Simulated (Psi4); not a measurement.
**CH2Se (methaneselone): MP2/6-31G(d) (Cholesky decomposition, density fitting for correlation, spherical functions, cholesky tolerance 1e-05, sweep point 7)**

What is the vertical ionisation energy of CH2Se (methaneselone) at MP2/6-31G* (Cholesky decomposition, density fitting for correlation, spherical functions, cholesky tolerance 1e-05, sweep point 7)? 

Program for the calculation: Psi4 1.11.

12 further runs of the same task are left out: 2 for a known fault of the program, 8 that didn't finish, 2 set aside as unsound or not needed.

## 1. The molecule

CH2Se: 4 atoms, total charge 0, spin state singlet. As SMILES, `C=[Se]`. The coordinates come from a PBE0-D4/def2-TZVP relaxation.

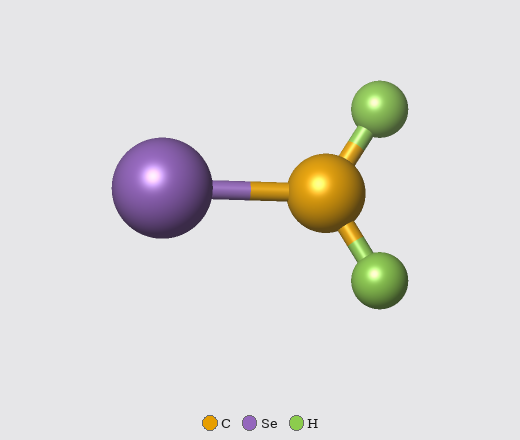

The structure, seen from a chosen angle (carbon amber, selenium purple, hydrogen green).

## 2. The energy at MP2/6-31G(d) (Cholesky decomposition, density fitting for correlation, spherical functions, cholesky tolerance 1e-05, sweep point 7)

File calc.in:

```
memory 1.6 GB

molecule molecule1 {
  C     -0.129440    -0.027430    -0.068180
  Se     1.384110     0.293380     0.729180
  H     -0.586530    -1.013730    -0.053570
  H     -0.668140     0.747780    -0.607410
  units angstrom
  symmetry c1
}

set globals {
  basis 6-31G*
  reference rhf
  puream true
  scf_type cd
  num_frozen_docc 10
  cholesky_tolerance 1e-05
}

E, wfn = energy("mp2", return_wfn=True)
```

The run is started by

```
$ psi4 -i calc.in -o calc.out -n 1
```

calc.out:

```text
Psi4 1.11 release

   => Loading Basis Set <=

    Name: 6-31G*
    Role: ORBITAL
    Keyword: BASIS

         ---------------------------------------------------------
                                   SCF
                              RHF Reference
                        1 Threads,   1525 MiB Core
         ---------------------------------------------------------

  ==> Geometry <==

    Molecular point group: c1
    Full point group: C1

    Geometry (in Angstrom), charge = 0, multiplicity = 1:

       Center              X                  Y                   Z               Mass
    ------------   -----------------  -----------------  -----------------  -----------------
         C           -1.277028595215    -0.270676990300    -0.672756856354    12.000000000000
         SE           0.236521404785     0.050133009700     0.124603143646    79.916521800000
         H           -1.734118595215    -1.256976990300    -0.658146856354     1.007825032230
         H           -1.815728595215     0.504533009700    -1.211986856354     1.007825032230

  Running in c1 symmetry.

  Rotational constants: A =      9.79227  B =      0.41945  C =      0.40222 [cm^-1]
  Rotational constants: A = 293564.79030  B =  12574.71735  C =  12058.20931 [MHz]
  Nuclear repulsion =   82.595050733865449

  Charge       = 0
  Multiplicity = 1
  Electrons    = 42
  Nalpha       = 21
  Nbeta        = 21

  ==> Algorithm <==

  SCF Algorithm Type is CD.
  DIIS enabled.
  MOM disabled.
  Fractional occupation disabled.
  Guess Type is SAD.
  Energy threshold   = 1.00e-08
  Density threshold  = 1.00e-08
  Integral threshold = 1.00e-12

  ==> Primary Basis <==

  Basis Set: 6-31G*
    Blend: 6-31G*
    Number of shells: 22
    Number of basis functions: 50
    Number of Cartesian functions: 54
    Spherical Harmonics?: true
    Max angular momentum: 2

  ==> Integral Setup <==

  ==> CDJK: Cholesky-decomposed J/K Matrices <==

    J tasked:                     Yes
    K tasked:                     Yes
    wK tasked:                     No
    Integrals threads:              1
    Memory [MiB]:                1144
    Algorithm:                   Core
    Integral Cache:              NONE
    Schwarz Cutoff:             1E-12
    Cholesky tolerance:      1.00E-05
    No. Cholesky vectors:         312

  Minimum eigenvalue in the overlap matrix is 2.2900527279E-02.
  Reciprocal condition number of the overlap matrix is 5.5994794648E-03.
    Using symmetric orthogonalization.

  ==> Pre-Iterations <==

  SCF Guess: Superposition of Atomic Densities via on-the-fly atomic UHF (no occupation information).

   -------------------------
    Irrep   Nso     Nmo
   -------------------------
     A         50      50
   -------------------------
    Total      50      50
   -------------------------

  ==> Iterations <==

                        Total Energy        Delta E     RMS |[F,P]|

   @RHF iter SAD: -2435.16882155683743   -2.43517e+03   0.00000e+00
   @RHF iter   1: -2437.99884760739678   -2.83003e+00   3.38211e-02 ADIIS/DIIS
   @RHF iter   2: -2438.29222001990229   -2.93372e-01   2.18683e-02 ADIIS/DIIS
   @RHF iter   3: -2438.51677215663904   -2.24552e-01   2.29701e-03 ADIIS/DIIS
   @RHF iter   4: -2438.52314259702962   -6.37044e-03   5.71070e-04 ADIIS/DIIS
   @RHF iter   5: -2438.52370719557393   -5.64599e-04   8.01119e-05 DIIS
   @RHF iter   6: -2438.52372859668458   -2.14011e-05   1.60892e-05 DIIS
   @RHF iter   7: -2438.52372989744481   -1.30076e-06   5.03401e-06 DIIS
   @RHF iter   8: -2438.52373004978244   -1.52338e-07   1.98573e-06 DIIS
   @RHF iter   9: -2438.52373007314372   -2.33613e-08   5.64557e-07 DIIS
   @RHF iter  10: -2438.52373007478536   -1.64164e-09   4.85069e-08 DIIS
   @RHF iter  11: -2438.52373007479309   -7.73070e-12   5.84945e-09 DIIS
  Energy and wave function converged.

  ==> Post-Iterations <==

    Orbital Energies [Eh]
    ---------------------

    Doubly Occupied:

       1A   -460.829544     2A    -60.666856     3A    -54.271118
       4A    -54.270510     5A    -54.269335     6A    -11.320648
       7A     -8.916365     8A     -6.649706     9A     -6.649367
      10A     -6.640779    11A     -2.620003    12A     -2.618543
      13A     -2.609012    14A     -2.608475    15A     -2.606099
      16A     -1.026234    17A     -0.799894    18A     -0.638993
      19A     -0.513203    20A     -0.388196    21A     -0.328346

    Virtual:

      22A      0.039887    23A      0.186680    24A      0.274705
      25A      0.283388    26A      0.353696    27A      0.434128
      28A      0.466472    29A      0.508556    30A      0.675771
      31A      0.684556    32A      0.772674    33A      0.783053
      34A      0.798907    35A      0.820873    36A      1.060098
      37A      1.076100    38A      1.160507    39A      1.217562
      40A      1.231063    41A      1.907155    42A      2.085136
      43A      2.324465    44A      2.452260    45A      2.506655
      46A      4.803180    47A      4.805456    48A      4.869855
      49A      4.923839    50A      5.003268

    Final Occupation by Irrep:
              A
    DOCC [    21 ]
    NA   [    21 ]
    NB   [    21 ]

  @RHF Final Energy: -2438.52373007479309

   => Energetics <=

    Nuclear Repulsion Energy =             82.5950507338654489
    One-Electron Energy =               -3559.7551093908632538
    Two-Electron Energy =                1038.6363285822048965
    Total Energy =                      -2438.5237300747930931

Computation Completed

Properties will be evaluated at   0.000000,   0.000000,   0.000000 [a0]

Properties computed using the SCF density matrix

 Multipole Moments:

 ------------------------------------------------------------------------------------
     Multipole            Electronic (a.u.)      Nuclear  (a.u.)        Total (a.u.)
 ------------------------------------------------------------------------------------

 L = 1.  Multiply by 2.5417464519 to convert [e a0] to [Debye]
 Dipole X            :          5.2572959           -5.9909817           -0.7336858
 Dipole Y            :          1.1143460           -1.2698650           -0.1555190
 Dipole Z            :          2.7696313           -3.1561600           -0.3865288
 Magnitude           :                                                    0.8437331

 ------------------------------------------------------------------------------------

	total time  =          3 seconds =       0.05 minutes

  //>>>>>>>>>>>>>>>>>>>>>>>>>>>>>>>>>>>//
  //               DFMP2               //
  //<<<<<<<<<<<<<<<<<<<<<<<<<<<<<<<<<<<//

   => Loading Basis Set <=

    Name: (6-31G* AUX)
    Role: RIFIT
    Keyword: DF_BASIS_MP2

	 --------------------------------------------------------
	                          DF-MP2
	      2nd-Order Density-Fitted Moller-Plesset Theory
	              RMP2 Wavefunction,   1 Threads

	 --------------------------------------------------------

   => Auxiliary Basis Set <=

  Basis Set: (6-31G* AUX)
    Blend: CC-PVDZ-RI
    Number of shells: 60
    Number of basis functions: 198
    Number of Cartesian functions: 241
    Spherical Harmonics?: true
    Max angular momentum: 4

	 --------------------------------------------------------
	                 NBF =    50, NAUX =   198
	 --------------------------------------------------------
	   CLASS    FOCC     OCC    AOCC    AVIR     VIR    FVIR
	   PAIRS      10      21      11      29      29       0
	 --------------------------------------------------------

	-----------------------------------------------------------
	 ==================> DF-MP2 Energies <====================
	-----------------------------------------------------------
	 Reference Energy          =   -2438.5237300747930931 [Eh]
	 Singles Energy            =      -0.0000000000000000 [Eh]
	 Same-Spin Energy          =      -0.1146123883317601 [Eh]
	 Opposite-Spin Energy      =      -0.2719497461532230 [Eh]
	 Correlation Energy        =      -0.3865621344849832 [Eh]
	 Total Energy              =   -2438.9102922092779409 [Eh]
	-----------------------------------------------------------
	 ================> DF-SCS-MP2 Energies <==================
	-----------------------------------------------------------
	 SCS Same-Spin Scale       =       0.3333333333333333 [-]
	 SCS Opposite-Spin Scale   =       1.2000000000000000 [-]
	 SCS Same-Spin Energy      =      -0.0382041294439200 [Eh]
	 SCS Opposite-Spin Energy  =      -0.3263396953838676 [Eh]
	 SCS Correlation Energy    =      -0.3645438248277877 [Eh]
	 SCS Total Energy          =   -2438.8882738996207991 [Eh]
	-----------------------------------------------------------

	total time  =          0 seconds =       0.00 minutes

    Psi4 run time: 0:00:03.13
```

It took 5.1 s on 1 thread of Intel Xeon at 2.70GHz, shared host; peak memory 0.21 GiB.

## 3. The doublet cation

File job.in:

```
memory 1.6 GB

molecule geom {
  1 2
  C     -0.129440    -0.027430    -0.068180
  Se     1.384110     0.293380     0.729180
  H     -0.586530    -1.013730    -0.053570
  H     -0.668140     0.747780    -0.607410
  symmetry c1
}

set {
  reference uhf
  puream true
  scf_type cd
  num_frozen_docc 10
  cholesky_tolerance 1e-05
  maxiter 100
  soscf true
  soscf_start_convergence 0.001
}

energy("mp2/6-31G*")
```

The run is started by

```
$ psi4 -n 1 job.in job.out
```

job.out:

```text
Psi4 1.11 release

   => Loading Basis Set <=

    Name: 6-31G*
    Role: ORBITAL
    Keyword: BASIS

         ---------------------------------------------------------
                                   SCF
                              UHF Reference
                        1 Threads,   1525 MiB Core
         ---------------------------------------------------------

  ==> Geometry <==

    Molecular point group: c1
    Full point group: C1

    Geometry (in Angstrom), charge = 1, multiplicity = 2:

       Center              X                  Y                   Z               Mass
    ------------   -----------------  -----------------  -----------------  -----------------
         C           -1.277028595215    -0.270676990300    -0.672756856354    12.000000000000
         SE           0.236521404785     0.050133009700     0.124603143646    79.916521800000
         H           -1.734118595215    -1.256976990300    -0.658146856354     1.007825032230
         H           -1.815728595215     0.504533009700    -1.211986856354     1.007825032230

  Running in c1 symmetry.

  Rotational constants: A =      9.79227  B =      0.41945  C =      0.40222 [cm^-1]
  Rotational constants: A = 293564.79030  B =  12574.71735  C =  12058.20931 [MHz]
  Nuclear repulsion =   82.595050733865449

  Charge       = 1
  Multiplicity = 2
  Electrons    = 41
  Nalpha       = 21
  Nbeta        = 20

  ==> Algorithm <==

  SCF Algorithm Type is CD.
  DIIS enabled.
  MOM disabled.
  Fractional occupation disabled.
  Guess Type is SAD.
  Energy threshold   = 1.00e-08
  Density threshold  = 1.00e-08
  Integral threshold = 1.00e-12

  ==> Primary Basis <==

  Basis Set: 6-31G*
    Blend: 6-31G*
    Number of shells: 22
    Number of basis functions: 50
    Number of Cartesian functions: 54
    Spherical Harmonics?: true
    Max angular momentum: 2

  ==> Integral Setup <==

  ==> CDJK: Cholesky-decomposed J/K Matrices <==

    J tasked:                     Yes
    K tasked:                     Yes
    wK tasked:                     No
    Integrals threads:              1
    Memory [MiB]:                1144
    Algorithm:                   Core
    Integral Cache:              NONE
    Schwarz Cutoff:             1E-12
    Cholesky tolerance:      1.00E-05
    No. Cholesky vectors:         312

  Minimum eigenvalue in the overlap matrix is 2.2900527279E-02.
  Reciprocal condition number of the overlap matrix is 5.5994794648E-03.
    Using symmetric orthogonalization.

  ==> Pre-Iterations <==

  SCF Guess: Superposition of Atomic Densities via on-the-fly atomic UHF (no occupation information).

   -------------------------
    Irrep   Nso     Nmo
   -------------------------
     A         50      50
   -------------------------
    Total      50      50
   -------------------------

  ==> Iterations <==

                        Total Energy        Delta E     RMS |[F,P]|

   @UHF iter SAD: -2435.16882155683743   -2.43517e+03   0.00000e+00
   @UHF iter   1: -2437.77192198931243   -2.60310e+00   3.27880e-02 ADIIS/DIIS
   @UHF iter   2: -2438.01586054424206   -2.43939e-01   2.01639e-02 ADIIS/DIIS
   @UHF iter   3: -2438.22644205934012   -2.10582e-01   2.40148e-03 ADIIS/DIIS
   @UHF iter   4: -2438.23541967492110   -8.97762e-03   6.62521e-04 ADIIS/DIIS
   @UHF iter   5: -2438.23751907490941   -2.09940e-03   3.08516e-04 SOSCF, nmicro=5
   @UHF iter   6: -2438.23174038838397    5.77869e-03   9.15785e-04 SOSCF, nmicro=5
   @UHF iter   7: -2438.23403455162361   -2.29416e-03   2.20599e-04 SOSCF, nmicro=5
   @UHF iter   8: -2438.23581924709879   -1.78470e-03   8.67789e-04 SOSCF, nmicro=5
   @UHF iter   9: -2438.24175813012744   -5.93888e-03   9.16973e-04 SOSCF, nmicro=5
   @UHF iter  10: -2438.24391832370748   -2.16019e-03   2.97832e-04 SOSCF, nmicro=5
   @UHF iter  11: -2438.24414471498631   -2.26391e-04   4.36262e-05 SOSCF, nmicro=5
   @UHF iter  12: -2438.24415045850401   -5.74352e-06   8.92189e-06 SOSCF, nmicro=5
   @UHF iter  13: -2438.24415064156983   -1.83066e-07   9.75125e-07 SOSCF, nmicro=5
   @UHF iter  14: -2438.24415064581262   -4.24279e-09   2.50140e-07 SOSCF, nmicro=5
   @UHF iter  15: -2438.24415064591949   -1.06866e-10   2.48844e-08 SOSCF, nmicro=5
   @UHF iter  16: -2438.24415064592085   -1.36424e-12   6.31802e-09 SOSCF, nmicro=conv
  Energy and wave function converged.

  ==> Post-Iterations <==

   @Spin Contamination Metric:   3.936626327E-01
   @S^2 Expected:                7.500000000E-01
   @S^2 Observed:                1.143662633E+00
   @S   Expected:                5.000000000E-01
   @S   Observed:                5.000000000E-01

    Orbital Energies [Eh]
    ---------------------

    Alpha Occupied:

       1A   -461.176680     2A    -61.011216     3A    -54.618582
       4A    -54.616438     5A    -54.613273     6A    -11.550731
       7A     -9.265327     8A     -7.002927     9A     -6.996283
      10A     -6.989911    11A     -2.961822    12A     -2.960700
      13A     -2.958690    14A     -2.956714    15A     -2.954712
      16A     -1.327546    17A     -1.083683    18A     -0.889799
      19A     -0.803743    20A     -0.713370    21A     -0.697487

    Alpha Virtual:

      22A     -0.155439    23A     -0.057771    24A      0.055786
      25A      0.065095    26A      0.101501    27A      0.164762
      28A      0.187359    29A      0.239311    30A      0.382667
      31A      0.399158    32A      0.404375    33A      0.477253
      34A      0.507320    35A      0.612270    36A      0.813365
      37A      0.845798    38A      0.916937    39A      0.949035
      40A      0.962307    41A      1.685262    42A      1.853296
      43A      2.096070    44A      2.202904    45A      2.258304
      46A      4.445622    47A      4.447685    48A      4.539652
      49A      4.571780    50A      4.667451

    Beta Occupied:

       1A   -461.170283     2A    -61.008099     3A    -54.611423
       4A    -54.609331     5A    -54.608005     6A    -11.566686
       7A     -9.252557     8A     -6.986036     9A     -6.978084
      10A     -6.975607    11A     -2.952980    12A     -2.950541
      13A     -2.950294    14A     -2.948284    15A     -2.948201
      16A     -1.300184    17A     -1.028124    18A     -0.872964
      19A     -0.779384    20A     -0.678747

    Beta Virtual:

      21A     -0.251603    22A     -0.224007    23A     -0.042488
      24A      0.065499    25A      0.070926    26A      0.115767
      27A      0.204700    28A      0.244837    29A      0.250246
      30A      0.431037    31A      0.459896    32A      0.519406
      33A      0.526901    34A      0.539534    35A      0.554978
      36A      0.815520    37A      0.829054    38A      0.926705
      39A      0.956870    40A      0.971256    41A      1.628368
      42A      1.807427    43A      2.056177    44A      2.187051
      45A      2.253475    46A      4.475484    47A      4.477722
      48A      4.552616    49A      4.591029    50A      4.680047

    Final Occupation by Irrep:
              A
    DOCC [    20 ]
    SOCC [     1 ]
    NA   [    21 ]
    NB   [    20 ]

  @UHF Final Energy: -2438.24415064592085

   => Energetics <=

    Nuclear Repulsion Energy =             82.5950507338654489
    One-Electron Energy =               -3546.3529552455343037
    Two-Electron Energy =                1025.5137538657479581
    Total Energy =                      -2438.2441506459208540

  UHF NO Occupations:
  HONO-2 :   19  A 1.9952998
  HONO-1 :   20  A 1.7890393
  HONO-0 :   21  A 1.0000000
  LUNO+0 :   22  A 0.2109607
  LUNO+1 :   23  A 0.0047002
  LUNO+2 :   24  A 0.0015758
  LUNO+3 :   25  A 0.0010581

Computation Completed

Properties will be evaluated at   0.000000,   0.000000,   0.000000 [a0]

Properties computed using the SCF density matrix

 Multipole Moments:

 ------------------------------------------------------------------------------------
     Multipole            Electronic (a.u.)      Nuclear  (a.u.)        Total (a.u.)
 ------------------------------------------------------------------------------------

 L = 1.  Multiply by 2.5417464519 to convert [e a0] to [Debye]
 Dipole X            :          5.0958282           -5.9909817           -0.8951535
 Dipole Y            :          1.0801253           -1.2698650           -0.1897397
 Dipole Z            :          2.6845663           -3.1561600           -0.4715938
 Magnitude           :                                                    1.0294181

 ------------------------------------------------------------------------------------

	total time  =          3 seconds =       0.05 minutes

  //>>>>>>>>>>>>>>>>>>>>>>>>>>>>>>>>>>>//
  //               DFMP2               //
  //<<<<<<<<<<<<<<<<<<<<<<<<<<<<<<<<<<<//

   => Loading Basis Set <=

    Name: (6-31G* AUX)
    Role: RIFIT
    Keyword: DF_BASIS_MP2

	 --------------------------------------------------------
	                          DF-MP2
	      2nd-Order Density-Fitted Moller-Plesset Theory
	              UMP2 Wavefunction,   1 Threads

	 --------------------------------------------------------

	 --------------------------------------------------------
	                 NBF =    50, NAUX =   198
	 --------------------------------------------------------
	   CLASS    FOCC     OCC    AOCC    AVIR     VIR    FVIR
	   ALPHA      10      21      11      29      29       0
	    BETA      10      20      10      30      30       0
	 --------------------------------------------------------

	-----------------------------------------------------------
	 ==================> DF-MP2 Energies <====================
	-----------------------------------------------------------
	 Reference Energy          =   -2438.2441506459208540 [Eh]
	 Singles Energy            =      -0.0000000000000000 [Eh]
	 Same-Spin Energy          =      -0.1028975204179484 [Eh]
	 Opposite-Spin Energy      =      -0.2362456205904090 [Eh]
	 Correlation Energy        =      -0.3391431410083574 [Eh]
	 Total Energy              =   -2438.5832937869290618 [Eh]
	-----------------------------------------------------------
	 ================> DF-SCS-MP2 Energies <==================
	-----------------------------------------------------------
	 SCS Same-Spin Scale       =       0.3333333333333333 [-]
	 SCS Opposite-Spin Scale   =       1.2000000000000000 [-]
	 SCS Same-Spin Energy      =      -0.0342991734726494 [Eh]
	 SCS Opposite-Spin Energy  =      -0.2834947447084908 [Eh]
	 SCS Correlation Energy    =      -0.3177939181811402 [Eh]
	 SCS Total Energy          =   -2438.5619445641018501 [Eh]
	-----------------------------------------------------------

	total time  =          0 seconds =       0.00 minutes

    Psi4 run time: 0:00:03.85
```

Wall time 5.4 s (1 thread of Intel Xeon at 2.70GHz, shared host); peak memory 0.21 GiB.

## 4. Results

Level: MP2/6-31G* (Cholesky decomposition, density fitting for correlation, spherical functions, cholesky tolerance 1e-05, sweep point 7), 10 core orbitals frozen.

| quantity | value |
| --- | --- |
| singlet CH2Se: total energy | -2438.91029 Eh |
| singlet CH2Se: HOMO energy (Hartree–Fock orbitals) | -8.93 eV |
| singlet CH2Se: LUMO energy (Hartree–Fock orbitals) | 1.09 eV |
| singlet CH2Se: HOMO–LUMO gap (Hartree–Fock orbitals) | 10.02 eV |
| singlet CH2Se: correlation energy (10 core orbitals frozen) | -386.6 mEh |
| doublet cation: total energy | -2438.58329 Eh |
| doublet cation: HOMO energy (Hartree–Fock orbitals) (highest over α and β) | -18.47 eV |
| doublet cation: LUMO energy (Hartree–Fock orbitals) (lowest over α and β) | -6.85 eV |
| doublet cation: correlation energy (10 core orbitals frozen) | -339.1 mEh |
| doublet cation: ⟨S²⟩ of the reference determinant | 1.144 |
| vertical ionisation energy (to the doublet cation) | 8.898 eV |

**Reading.** The vertical ionisation energy comes to 8.90 eV (859 kJ/mol). ⟨S²⟩ (doublet cation) is 1.14 where a pure doublet has 0.75: the reference is spin-contaminated.
